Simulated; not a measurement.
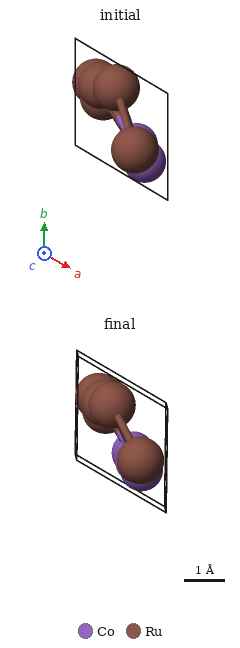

The structure of crystalline Co₂Ru₃ (a generated structure, set up in P1) (coarse preliminary run) before (top) and after (bottom) a relaxation, at one scale.

The picture is a ball-and-stick view of the cell of the calculation, seen along the c axis.

These are results of DFT PBE, scalar-relativistic, plane waves, PAW, not measurements. Settings: plane-wave cutoff 420 eV; k-point mesh 12 × 12 × 1; occupations gaussian; smearing width 0.2 eV; collinear spin; cell and atoms relaxed; force threshold 0.025 eV/Å; at most 60 steps.

> Describe what moved and what it gained.

The run was cut off at its time limit before the relaxation converged, so the last structure is only a point on the way. A Ru atom moves most relative to the cell: 0.19 Å in a general direction near [1 1 0]. Largest moves by element: Ru 0.19 Å, Co 0.08 Å. Cell: a 2.742 → 2.636 Å (−3.9 %), b 2.714 → 2.643 Å (−2.6 %), c 21.026 → 20.696 Å (−1.6 %), α 90.0° → 90.9°, β 89.5° → 88.9°, γ 120.8° → 119.6°. Volume −6.8 %. Among the contacts that change: Ru–Ru 2.904 → 2.587 Å, Ru–Ru 2.848 → 2.624 Å, Co–Ru 2.821 → 2.650 Å, Co–Ru 2.873 → 2.717 Å. The space group stays P1 (No. 1). The energy falls by 1.201 eV per cell of the calculation in 1 geometry step. Largest force component: 2.6 eV/Å at the start, 1.3 eV/Å at the end. The pressure goes from −7.97 to 5.59 GPa. The run took 8.9 min on 4 threads of Intel(R) Xeon(R) Processor @ 2.50GHz (Skylake/Cascade Lake), with other jobs on the host, peak memory 1.7 GiB.
